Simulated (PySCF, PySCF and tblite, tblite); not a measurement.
**C₈H₁₁ClO: conformers and averaged spectra**

Which conformers does C₈H₁₁ClO (`CO[C@@H]1[C@H]2C=C(Cl)[C@@H]1CC2`) populate, and what do their averaged NMR parameters look like?

Programs: PySCF 2.14.0 with density-fitted response routines of our own, and tblite 0.8.0. All values are computed, except where a source is named. Atoms count from 0 throughout.

## (1) The molecule as given

21 atoms, charge 0, multiplicity 1; geometry from: MMFF94s geometry.

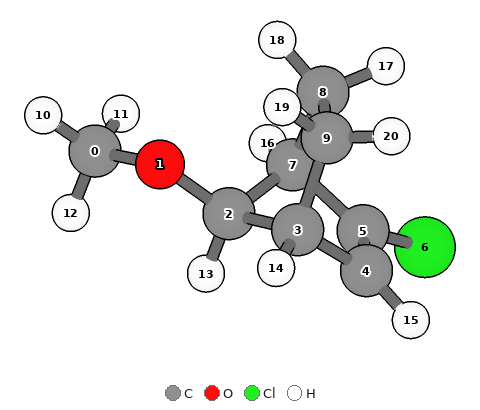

The starting geometry (carbon grey, oxygen red, chlorine green, hydrogen white), atoms numbered.

## (2) GFN2-xTB relaxation, conformer 1

Job settings and geometry (Å):

```
{"job": {"xc": "GFN2-xTB", "basis": "xTB", "kind": "relax"}, "charge": 0, "multiplicity": 1}
C      2.747900    -0.115800    -0.322000
O      1.606200    -0.545100     0.415100
C      0.575300     0.412300     0.448000
C     -0.638200    -0.049200     1.281300
C     -1.615500     1.049500     0.964800
C     -1.386000     1.374400    -0.322300
Cl    -2.174500     2.529700    -1.265200
C     -0.266000     0.506400    -0.841900
C     -0.825500    -0.939500    -0.957000
C     -1.093100    -1.323800     0.528900
H      3.507500    -0.887400    -0.260500
H      2.474100     0.026200    -1.371700
H      3.136700     0.816000     0.107200
H      0.959500     1.385200     0.784600
H     -0.437000    -0.196000     2.353000
H     -2.368800     1.463200     1.624600
H      0.253900     0.867200    -1.727500
H     -1.749300    -0.992500    -1.554400
H     -0.094300    -1.611200    -1.397000
H     -0.476700    -2.190500     0.806400
H     -2.144900    -1.562300     0.705200
```

On the command line:

```
OMP_NUM_THREADS=1 python ens_run.py task.json out
```

One launch serves the whole session.

Log:

```text
step      E/eV     max force
  0    -852.82083    1.108
  1    -852.85733    0.749
  2    -852.87054    0.340
  3    -852.88104    0.321
  4    -852.88856    0.202
  5    -852.89110    0.114
  6    -852.89319    0.092
  7    -852.89424    0.101
  8    -852.89507    0.062
  9    -852.89558    0.049
 10    -852.89596    0.037
 11    -852.89596    0.037
 12    -852.89613    0.032
 13    -852.89655    0.036
 14    -852.89671    0.034
 15    -852.89705    0.035
 16    -852.89741    0.047
 17    -852.89796    0.066
 18    -852.89846    0.058
 19    -852.89895    0.051
 20    -852.89946    0.052
 21    -852.90002    0.048
 22    -852.90049    0.050
 23    -852.90075    0.029
 24    -852.90088    0.024
 25    -852.90098    0.021
 26    -852.90109    0.028
 27    -852.90119    0.029
 28    -852.90129    0.024
 29    -852.90138    0.024
 30    -852.90145    0.015
 31    -852.90149    0.011
 32    -852.90151    0.010
 33    -852.90153    0.010
 34    -852.90155    0.011
 35    -852.90158    0.010
 36    -852.90160    0.009
 37    -852.90162    0.010
 38    -852.90164    0.010
 39    -852.90166    0.010
 40    -852.90168    0.009
 41    -852.90169    0.010
 42    -852.90171    0.010
 43    -852.90173    0.008
 44    -852.90174    0.007
 45    -852.90174    0.006
 46    -852.90175    0.006
 47    -852.90176    0.006
 48    -852.90177    0.006
 49    -852.90177    0.005
 50    -852.90178    0.005
 51    -852.90178    0.005
 52    -852.90179    0.005
 53    -852.90179    0.006
 54    -852.90180    0.005
 55    -852.90180    0.005
 56    -852.90181    0.005
 57    -852.90181    0.006
 58    -852.90182    0.006
 59    -852.90182    0.005
 60    -852.90183    0.005
 61    -852.90183    0.004
```

Gain 0.081 eV; displacement 0.05 Å root mean square.

GFN2-xTB relaxation, conformer 2:

Job settings and geometry (Å):

```
{"job": {"xc": "GFN2-xTB", "basis": "xTB", "kind": "relax"}, "charge": 0, "multiplicity": 1}
C      2.764100    -0.132500    -0.246800
O      1.485800    -0.249500    -0.891700
C      0.511200     0.580300    -0.291400
C     -0.079900     0.079700     1.033600
C     -1.232100     1.041800     1.197800
C     -1.684500     1.273500    -0.051700
Cl    -2.969700     2.253900    -0.525000
C     -0.847600     0.475400    -1.015000
C     -1.203500    -1.022700    -0.799600
C     -0.673600    -1.297100     0.634600
H      3.109700     0.901500    -0.300200
H      2.696700    -0.460900     0.797400
H      3.462600    -0.769400    -0.762300
H      0.867800     1.621100    -0.254800
H      0.611900     0.052400     1.884300
H     -1.630500     1.435600     2.126000
H     -0.855500     0.802000    -2.056400
H     -2.286000    -1.216600    -0.871000
H     -0.698500    -1.657600    -1.521900
H      0.110800    -2.068100     0.605600
H     -1.468300    -1.625700     1.308200
```

Log:

```text
step      E/eV     max force
  0    -852.80365    1.260
  1    -852.85163    0.850
  2    -852.86522    0.331
  3    -852.87280    0.280
  4    -852.88210    0.171
  5    -852.88498    0.133
  6    -852.88731    0.086
  7    -852.88827    0.080
  8    -852.88904    0.059
  9    -852.88953    0.046
 10    -852.88993    0.048
 11    -852.89027    0.043
 12    -852.89064    0.047
 13    -852.89103    0.041
 14    -852.89140    0.043
 15    -852.89176    0.055
 16    -852.89217    0.063
 17    -852.89270    0.061
 18    -852.89326    0.049
 19    -852.89371    0.051
 20    -852.89399    0.048
 21    -852.89418    0.031
 22    -852.89418    0.031
 23    -852.89425    0.023
 24    -852.89437    0.016
 25    -852.89441    0.018
 26    -852.89448    0.021
 27    -852.89455    0.017
 28    -852.89459    0.017
 29    -852.89464    0.018
 30    -852.89469    0.018
 31    -852.89473    0.016
 32    -852.89476    0.014
 33    -852.89479    0.015
 34    -852.89483    0.021
 35    -852.89486    0.018
 36    -852.89489    0.012
 37    -852.89492    0.014
 38    -852.89495    0.015
 39    -852.89498    0.016
 40    -852.89500    0.011
 41    -852.89502    0.010
 42    -852.89504    0.012
 43    -852.89507    0.014
 44    -852.89509    0.010
 45    -852.89510    0.009
 46    -852.89511    0.009
 47    -852.89512    0.011
 48    -852.89514    0.012
 49    -852.89515    0.008
 50    -852.89516    0.005
 51    -852.89516    0.006
 52    -852.89517    0.007
 53    -852.89517    0.007
 54    -852.89518    0.005
 55    -852.89519    0.005
 56    -852.89519    0.004
 57    -852.89519    0.004
```

Gain 0.092 eV; displacement 0.05 Å root mean square.

## (3) Shieldings, conformer 1: KT2/pcSseg-1 in cyclohexane

Job settings and geometry (Å):

```
{"job": {"xc": "KT2", "basis": "pcSseg-1", "solvent": "cyclohexane", "kind": "nmr", "pop": true}, "charge": 0, "multiplicity": 1}
C      2.750971    -0.140256    -0.289961
O      1.599016    -0.552221     0.401766
C      0.577190     0.401926     0.421994
C     -0.616208    -0.043822     1.285797
C     -1.604765     1.043126     0.959828
C     -1.398572     1.371492    -0.312096
Cl    -2.261908     2.493810    -1.271709
C     -0.285692     0.521419    -0.858907
C     -0.846794    -0.915078    -0.956122
C     -1.071504    -1.304206     0.515473
H      3.488953    -0.928918    -0.156091
H      2.556396    -0.005286    -1.359628
H      3.142730     0.799885     0.117636
H      0.972776     1.381190     0.732577
H     -0.416675    -0.208307     2.340186
H     -2.358662     1.410066     1.629496
H      0.189952     0.890074    -1.763439
H     -1.762292    -0.942601    -1.544386
H     -0.108498    -1.564740    -1.422727
H     -0.444477    -2.146864     0.797959
H     -2.110857    -1.543744     0.731884
```

Log:

```text
coarse grid: 18224 points
cycle   1  E = -856.6648988411  dE =  1.374e+00  |g| = 7.570e-01  |ddm| = 4.295e+00
cycle   2  E = -856.3719052229  dE =  2.930e-01  |g| = 1.385e+00  |ddm| = 2.602e+00
cycle   3  E = -856.7801107269  dE = -4.082e-01  |g| = 2.063e-01  |ddm| = 2.087e+00
cycle   4  E = -856.7884665612  dE = -8.356e-03  |g| = 8.257e-02  |ddm| = 3.135e-01
cycle   5  E = -856.7898506952  dE = -1.384e-03  |g| = 3.778e-02  |ddm| = 1.242e-01
cycle   6  E = -856.7901674304  dE = -3.167e-04  |g| = 1.206e-02  |ddm| = 4.360e-02
cycle   7  E = -856.7902003520  dE = -3.292e-05  |g| = 3.755e-03  |ddm| = 1.534e-02
cycle   8  E = -856.7902036698  dE = -3.318e-06  |g| = 8.170e-04  |ddm| = 5.094e-03
final grid: 171712 points
cycle   9  E = -856.8414236864  dE = -3.636e-04  |g| = 2.518e-02  |ddm| = 1.151e-01
cycle  10  E = -856.8411671742  dE =  2.565e-04  |g| = 3.918e-02  |ddm| = 6.821e-02
cycle  11  E = -856.8415401880  dE = -3.730e-04  |g| = 5.029e-03  |ddm| = 5.355e-02
cycle  12  E = -856.8415457664  dE = -5.578e-06  |g| = 1.355e-03  |ddm| = 7.524e-03
cycle  13  E = -856.8415462201  dE = -4.537e-07  |g| = 2.612e-04  |ddm| = 1.615e-03
cycle  14  E = -856.8415462327  dE = -1.266e-08  |g| = 1.267e-04  |ddm| = 3.908e-04
cycle  15  E = -856.8415462361  dE = -3.350e-09  |g| = 2.992e-05  |ddm| = 1.384e-04
cycle  16  E = -856.8415462362  dE = -1.660e-10  |g| = 1.655e-05  |ddm| = 4.118e-05
converged SCF energy = -856.8415462362

GIAO shielding tensors (ppm)
atom      isotropic    diamagn.    paramagn.     s11        s22        s33       span
  0 C      126.600     244.733    -118.133     93.156    102.380    184.266     91.110
  1 O      274.269     397.265    -122.995    241.917    259.887    321.004     79.087
  2 C       90.472     244.088    -153.616     54.781     70.710    145.924     91.143
  3 C      134.849     248.758    -113.909    127.286    131.986    145.276     17.989
  4 C       58.399     251.521    -193.123    -24.065     58.263    140.998    165.063
  5 C       46.641     258.126    -211.485    -36.090     68.668    107.345    143.435
  6 Cl     740.532    1148.375    -407.842    554.014    691.714    975.869    421.854
  7 C      132.636     248.166    -115.531    122.037    134.567    141.302     19.265
  8 C      162.333     247.771     -85.438    147.066    164.771    175.162     28.095
  9 C      159.675     248.525     -88.850    142.070    163.667    173.288     31.218
 10 H       27.771      27.858      -0.087     23.555     24.831     34.925     11.370
 11 H       28.106      30.008      -1.901     23.351     26.169     34.798     11.447
 12 H       28.261      28.345      -0.084     24.512     25.298     34.972     10.460
 13 H       28.392      32.302      -3.910     24.318     29.501     31.355      7.037
 14 H       28.921      31.891      -2.971     25.142     25.971     35.650     10.508
 15 H       25.744      32.411      -6.667     23.726     25.507     27.999      4.273
 16 H       28.833      32.698      -3.866     25.027     28.132     33.338      8.311
 17 H       30.447      29.699       0.748     25.402     27.858     38.081     12.678
 18 H       29.796      30.610      -0.814     25.905     26.602     36.881     10.976
 19 H       29.539      30.356      -0.817     25.899     25.913     36.805     10.906
 20 H       30.520      29.613       0.907     25.797     27.057     38.706     12.908
```

It took 38 s on 1 thread of AMD EPYC 7B13, shared host; peak memory 1 GiB.

Key values: HOMO -5.82 eV, LUMO -0.81 eV; dipole 1.55 D.

## (4) Single-point energy, conformer 1: PBE0/def2-SVP in cyclohexane

Changed since step 3:

```diff
@@ -1,2 +1,2 @@
-{"job": {"xc": "KT2", "basis": "pcSseg-1", "solvent": "cyclohexane", "kind": "nmr", "pop": true}, "charge": 0, "multiplicity": 1}
+{"job": {"xc": "PBE0", "basis": "def2-SVP", "solvent": "cyclohexane", "kind": "sp"}, "charge": 0, "multiplicity": 1}
 C      2.750971    -0.140256    -0.289961
```

Log:

```text
coarse grid: 18224 points
cycle   1  E = -845.6530942071  dE =  1.599e+00  |g| = 5.677e-01  |ddm| = 5.142e+00
cycle   2  E = -845.5957698824  dE =  5.732e-02  |g| = 7.886e-01  |ddm| = 1.777e+00
cycle   3  E = -845.7217699094  dE = -1.260e-01  |g| = 9.037e-02  |ddm| = 1.153e+00
cycle   4  E = -845.7232320391  dE = -1.462e-03  |g| = 4.430e-02  |ddm| = 1.631e-01
cycle   5  E = -845.7236872791  dE = -4.552e-04  |g| = 1.252e-02  |ddm| = 6.966e-02
cycle   6  E = -845.7237213735  dE = -3.409e-05  |g| = 3.880e-03  |ddm| = 1.870e-02
cycle   7  E = -845.7237246203  dE = -3.247e-06  |g| = 8.178e-04  |ddm| = 5.339e-03
final grid: 171712 points
cycle   8  E = -845.8345442846  dE = -4.874e-05  |g| = 1.252e-02  |ddm| = 6.661e-02
cycle   9  E = -845.8345100997  dE =  3.418e-05  |g| = 1.804e-02  |ddm| = 4.202e-02
cycle  10  E = -845.8345794138  dE = -6.931e-05  |g| = 1.250e-03  |ddm| = 2.739e-02
cycle  11  E = -845.8345797630  dE = -3.492e-07  |g| = 2.844e-04  |ddm| = 2.111e-03
cycle  12  E = -845.8345797795  dE = -1.644e-08  |g| = 9.166e-05  |ddm| = 4.833e-04
cycle  13  E = -845.8345797812  dE = -1.713e-09  |g| = 3.978e-05  |ddm| = 1.626e-04
cycle  14  E = -845.8345797815  dE = -3.633e-10  |g| = 1.001e-05  |ddm| = 5.221e-05
converged SCF energy = -845.8345797815
```

Run time: 16 s. Hardware: 1 thread of AMD EPYC 7B13, shared host; peak memory 0.86 GiB.

Key values: HOMO -6.78 eV, LUMO 0.35 eV; dipole 1.39 D.

## (5) Shieldings, conformer 2: KT2/pcSseg-1 in cyclohexane

Job settings and geometry (Å):

```
{"job": {"xc": "KT2", "basis": "pcSseg-1", "solvent": "cyclohexane", "kind": "nmr", "pop": false}, "charge": 0, "multiplicity": 1}
C      2.761162    -0.142323    -0.275402
O      1.485565    -0.267959    -0.850762
C      0.518030     0.561203    -0.273185
C     -0.093617     0.087048     1.068373
C     -1.249899     1.042654     1.181575
C     -1.677866     1.269237    -0.056925
Cl    -3.014986     2.204662    -0.563270
C     -0.828199     0.478032    -1.013535
C     -1.191357    -1.006694    -0.785770
C     -0.681828    -1.276765     0.640749
H      3.111795     0.896589    -0.312193
H      2.772384    -0.480576     0.766716
H      3.427153    -0.770599    -0.863807
H      0.890981     1.594640    -0.202893
H      0.563894     0.045528     1.932914
H     -1.661241     1.403055     2.105073
H     -0.842112     0.796380    -2.050888
H     -2.262530    -1.170620    -0.887689
H     -0.665294    -1.620223    -1.513563
H      0.102624    -2.031615     0.637327
H     -1.473580    -1.594711     1.316686
```

Log:

```text
coarse grid: 18224 points
cycle   1  E = -856.6656355137  dE =  1.376e+00  |g| = 7.574e-01  |ddm| = 4.298e+00
cycle   2  E = -856.3860020427  dE =  2.796e-01  |g| = 1.366e+00  |ddm| = 2.568e+00
cycle   3  E = -856.7828765123  dE = -3.969e-01  |g| = 1.884e-01  |ddm| = 2.021e+00
cycle   4  E = -856.7897265111  dE = -6.850e-03  |g| = 7.169e-02  |ddm| = 2.791e-01
cycle   5  E = -856.7907399336  dE = -1.013e-03  |g| = 3.307e-02  |ddm| = 1.111e-01
cycle   6  E = -856.7909755185  dE = -2.356e-04  |g| = 1.165e-02  |ddm| = 4.017e-02
cycle   7  E = -856.7910061118  dE = -3.059e-05  |g| = 3.750e-03  |ddm| = 1.455e-02
cycle   8  E = -856.7910095534  dE = -3.442e-06  |g| = 7.918e-04  |ddm| = 5.244e-03
final grid: 171712 points
cycle   9  E = -856.8410076638  dE = -3.565e-04  |g| = 2.506e-02  |ddm| = 1.176e-01
cycle  10  E = -856.8407560051  dE =  2.517e-04  |g| = 3.873e-02  |ddm| = 6.815e-02
cycle  11  E = -856.8411236782  dE = -3.677e-04  |g| = 5.150e-03  |ddm| = 5.376e-02
cycle  12  E = -856.8411295072  dE = -5.829e-06  |g| = 1.606e-03  |ddm| = 8.049e-03
cycle  13  E = -856.8411301005  dE = -5.932e-07  |g| = 4.743e-04  |ddm| = 1.990e-03
cycle  14  E = -856.8411301530  dE = -5.251e-08  |g| = 1.482e-04  |ddm| = 6.052e-04
cycle  15  E = -856.8411301584  dE = -5.402e-09  |g| = 4.260e-05  |ddm| = 1.640e-04
cycle  16  E = -856.8411301587  dE = -3.502e-10  |g| = 1.524e-05  |ddm| = 5.560e-05
converged SCF energy = -856.8411301587

GIAO shielding tensors (ppm)
atom      isotropic    diamagn.    paramagn.     s11        s22        s33       span
  0 C      127.293     244.617    -117.323     92.971    104.425    184.484     91.513
  1 O      276.747     397.227    -120.480    245.120    261.970    323.150     78.030
  2 C       90.535     243.860    -153.325     54.666     71.147    145.793     91.127
  3 C      139.098     248.566    -109.468    127.047    138.946    151.303     24.256
  4 C       58.601     250.949    -192.347    -22.822     58.480    140.147    162.969
  5 C       46.269     258.987    -212.718    -38.186     68.128    108.866    147.052
  6 Cl     744.288    1148.246    -403.958    558.224    703.798    970.841    412.617
  7 C      128.903     247.715    -118.812    115.305    128.718    142.686     27.380
  8 C      161.108     248.457     -87.349    145.373    163.572    174.380     29.007
  9 C      160.790     247.788     -86.997    143.566    164.696    174.109     30.543
 10 H       28.308      28.323      -0.015     24.387     25.414     35.122     10.735
 11 H       28.066      29.897      -1.830     23.197     26.037     34.965     11.767
 12 H       27.783      27.839      -0.056     23.584     24.833     34.932     11.348
 13 H       28.376      32.278      -3.902     24.347     29.638     31.144      6.797
 14 H       28.581      32.372      -3.791     24.759     26.271     34.713      9.955
 15 H       25.783      32.293      -6.510     23.631     25.742     27.974      4.343
 16 H       29.162      32.383      -3.221     25.597     27.568     34.322      8.724
 17 H       30.459      29.659       0.799     25.403     27.853     38.120     12.717
 18 H       29.612      30.404      -0.792     25.904     26.190     36.741     10.837
 19 H       29.702      30.566      -0.864     25.633     26.576     36.896     11.263
 20 H       30.510      29.655       0.855     25.775     27.126     38.627     12.852
```

Run time: 34 s. Hardware: 1 thread of AMD EPYC 7B13, shared host; peak memory 1.1 GiB.

Key values: HOMO -5.79 eV, LUMO -0.81 eV; dipole 2.44 D.

## (6) Single-point energy, conformer 2: PBE0/def2-SVP in cyclohexane

Changed since step 5:

```diff
@@ -1,2 +1,2 @@
-{"job": {"xc": "KT2", "basis": "pcSseg-1", "solvent": "cyclohexane", "kind": "nmr", "pop": false}, "charge": 0, "multiplicity": 1}
+{"job": {"xc": "PBE0", "basis": "def2-SVP", "solvent": "cyclohexane", "kind": "sp"}, "charge": 0, "multiplicity": 1}
 C      2.761162    -0.142323    -0.275402
```

Log:

```text
coarse grid: 18224 points
cycle   1  E = -845.6537381727  dE =  1.601e+00  |g| = 5.676e-01  |ddm| = 5.161e+00
cycle   2  E = -845.6000942732  dE =  5.364e-02  |g| = 7.793e-01  |ddm| = 1.799e+00
cycle   3  E = -845.7227383320  dE = -1.226e-01  |g| = 8.297e-02  |ddm| = 1.147e+00
cycle   4  E = -845.7239434361  dE = -1.205e-03  |g| = 4.015e-02  |ddm| = 1.505e-01
cycle   5  E = -845.7243115122  dE = -3.681e-04  |g| = 1.239e-02  |ddm| = 6.634e-02
cycle   6  E = -845.7243452185  dE = -3.371e-05  |g| = 3.824e-03  |ddm| = 1.856e-02
cycle   7  E = -845.7243483753  dE = -3.157e-06  |g| = 8.480e-04  |ddm| = 5.422e-03
final grid: 171712 points
cycle   8  E = -845.8343252849  dE = -4.498e-05  |g| = 1.209e-02  |ddm| = 7.565e-02
cycle   9  E = -845.8342923923  dE =  3.289e-05  |g| = 1.753e-02  |ddm| = 4.154e-02
cycle  10  E = -845.8343584004  dE = -6.601e-05  |g| = 1.199e-03  |ddm| = 2.725e-02
cycle  11  E = -845.8343587267  dE = -3.263e-07  |g| = 2.655e-04  |ddm| = 2.005e-03
cycle  12  E = -845.8343587411  dE = -1.432e-08  |g| = 8.437e-05  |ddm| = 4.645e-04
cycle  13  E = -845.8343587425  dE = -1.456e-09  |g| = 3.204e-05  |ddm| = 1.572e-04
cycle  14  E = -845.8343587427  dE = -2.244e-10  |g| = 8.416e-06  |ddm| = 4.195e-05
converged SCF energy = -845.8343587427
```

Run time: 16 s. Hardware: 1 thread of AMD EPYC 7B13, shared host; peak memory 0.86 GiB.

This run: HOMO -6.77 eV, LUMO 0.35 eV; dipole 2.33 D.

(Continued in part 2 of 2.)
